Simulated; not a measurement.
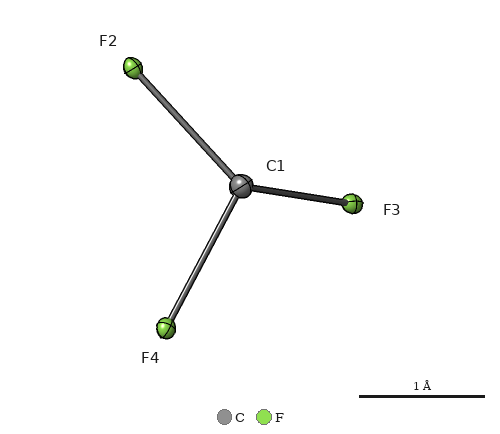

Displacement ellipsoids at the 50 % level, enlarged 2 times, from the internal vibrations of the free molecule (harmonic, no overall translation or rotation; no half-axis is drawn under 0.075 Å). The species is neutral and a spin doublet. Vibrations computed with UKS PBE0-D4/def2-TZVP. Temperature: 0 K (zero-point motion alone).

### Which atom moves most?

C1, with U_eq = 0.0011 Å².

List U_eq and the three principal root-mean-square amplitudes for each kind of atom.

| atom | U_eq (Å²) | rms amplitudes (Å) |
| --- | --- | --- |
| C1 | 0.0011 | 0.031, 0.031, 0.035 |
| F2, F3, F4 | 0.00054 | 0.008, 0.026, 0.030 |

The PBE0-D4/def2-TZVP vibrational analysis behind this (4 atoms in its input) took 42 s of wall time on one NVIDIA H100 GPU, with 3 threads (processor not recorded). The GPU was shared, so the time is rough. The program was a development build.
